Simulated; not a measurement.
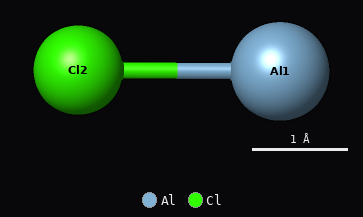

*The structure (ball-and-stick view, seen on its broad side; atoms are numbered from 1 in the order of the input). Sticks mark near contacts.*

**Run report: AlCl, energy and gradient calculation**

The run: energy and gradient calculation of AlCl (aluminium monochloride), SMILES [Al][Cl]. Method and program: HF/STO-3G, RHF.

Figures and captions count atoms from 1; the log counts them from 0 in places.

## Output
```
Functional definition: HF
  name "HF"
  exchange = exact_x
  correlation = 0
296 factors; integrals over basis functions are off by at most 4.0e-9 eV
mean field evaluation 1: about -18874.5063 eV, gradient 1.1e1 eV
mean field evaluation 2: about -18874.5273 eV, gradient 1.1e1 eV
mean field evaluation 4: about -18875.3592 eV, gradient 2.5e-1 eV
mean field evaluation 8: about -18875.3579 eV, gradient 9.7e-6 eV
mean field -18875.35788501 eV, -693.6566080969 hartree, gradient 2.2e-8 eV, S^2 0.000000; 0 other end points of the search recorded, 0 dependent functions left out
the calculation of the forces begins
reference -18875.35788501 eV, -693.6566080969 hartree; 15, 15 occupied and 3, 3 virtual orbitals, 296 factors
Total energy: -18875.35788501 eV, -693.6566080969 hartree
Atom 0 at     0.000000     0.000000     0.000000 Å, force    -0.000000     0.000000    -0.574637 eV/Å
Atom 1 at     0.000000     0.000000     2.130113 Å, force     0.000000     0.000000     0.574637 eV/Å
Dipole moment:     0.000000     0.000000    -0.894963 e Å
```

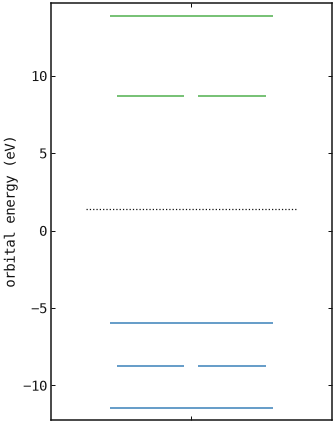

*Orbital energies near the frontier; the dotted line parts filled from empty levels, and levels within 0.02 eV of each other stand side by side.*

Highest filled −5.93 eV, lowest empty 8.67 eV, 14.60 eV apart.

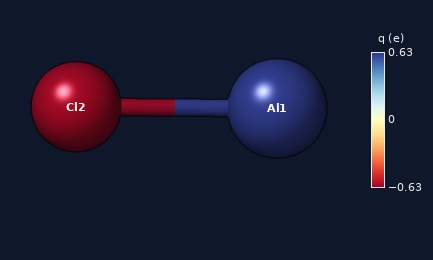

*Mulliken charges, as the colour of each atom (ball-and-stick view, seen on its broad side; atoms are numbered from 1 in the order of the input).*

By element: Al +0.60 and Cl −0.60 e.

The run was set up as follows.

## Input
```yaml
crystal:
  periodic: [false, false, false]
  atoms:
    - {symbol: Al, position_ang: [0.000000, 0.000000, 0.000000]}
    - {symbol: Cl, position_ang: [0.000000, 0.000000, 2.130113]}
basis:
  gaussian:
    orbitals: STO-3G
hamiltonian:
  xc: hf
accuracy: high
output:
  forces: true
  orbitals: {seedname: orbitals}
```

Run as:
```bash
dft run input.yaml --threads 1 --pin off --max-ram 2610MiB --events-out events.jsonl --progress --plain --runs-dir runs
```

## Summary

- outcome: converged
- total energy: −693.656608 hartree
- basis functions: 18
- largest force: 0.575 eV/Å
- SCF solution under orbital rotations: stable
- HOMO: −5.93 eV
- LUMO: 8.67 eV
- dipole moment: 4.30 D
- hardware: 1 thread of AMD EPYC (Zen 3), 16 GiB of memory available, shared host
- peak memory: 0.081 GiB

The run behind this (2 atoms in its input) needed 0.14 s of wall time on one thread of AMD EPYC 7R13 (Zen 3). The machine was shared with other jobs. The program was a development build.
